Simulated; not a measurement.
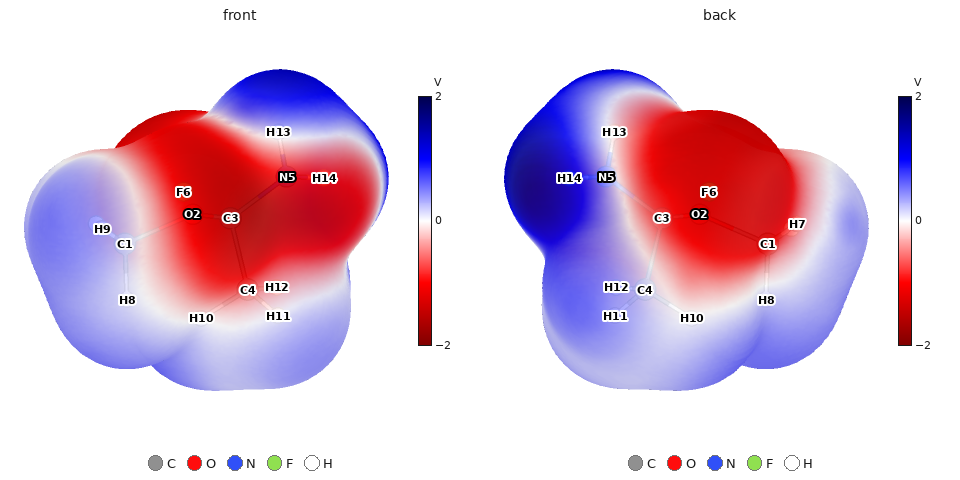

Figure. C₃H₈FNO. The molecular electrostatic potential painted on the density surface at 0.001 e/bohr³, seen from the front and from behind; the colour scale runs from red (negative) to blue (positive).

The calculation used RKS PBE-D4/6-31G.

```yaml
atoms:
  - { symbol: C, position_ang: [-1.6493, -0.7289, -0.7674] }
  - { symbol: O, position_ang: [-1.1132, 0.1419, 0.2838] }
  - { symbol: C, position_ang: [0.2694, 0.4840, 0.1627] }
  - { symbol: C, position_ang: [1.2440, -0.6803, 0.2666] }
  - { symbol: N, position_ang: [0.4955, 1.5000, 1.0890] }
  - { symbol: F, position_ang: [0.4524, 0.9785, -1.2666] }
  - { symbol: H, position_ang: [-1.4172, -0.3191, -1.7619] }
  - { symbol: H, position_ang: [-1.2524, -1.7571, -0.6824] }
  - { symbol: H, position_ang: [-2.7342, -0.7426, -0.5982] }
  - { symbol: H, position_ang: [1.0638, -1.4045, -0.5410] }
  - { symbol: H, position_ang: [1.1275, -1.1775, 1.2415] }
  - { symbol: H, position_ang: [2.2798, -0.3191, 0.1643] }
  - { symbol: H, position_ang: [-0.2297, 2.2061, 1.1734] }
  - { symbol: H, position_ang: [1.4507, 1.7895, 1.2652] }
```

Q: Where is the surface potential most negative and most positive?

A: The most negative region (about −1.6 V, or −37 kcal/mol for a unit charge) lies over O2, the most positive (about +1.6 V, or +37 kcal/mol for a unit charge) over H14. O2 is a likely acceptor of a hydrogen bond.

Time and hardware: the PBE-D4/6-31G relaxation behind this (14 atoms in its input) took 97 s of wall time on one thread of AMD EPYC (Zen 3), with a peak memory of 0.17 GiB. The command was `dft run input.yaml --threads 1 --pin off --max-ram 2048MiB --backend cpu --events-out ev --progress --plain --runs-dir out`. The host was shared, and the program was a development build.
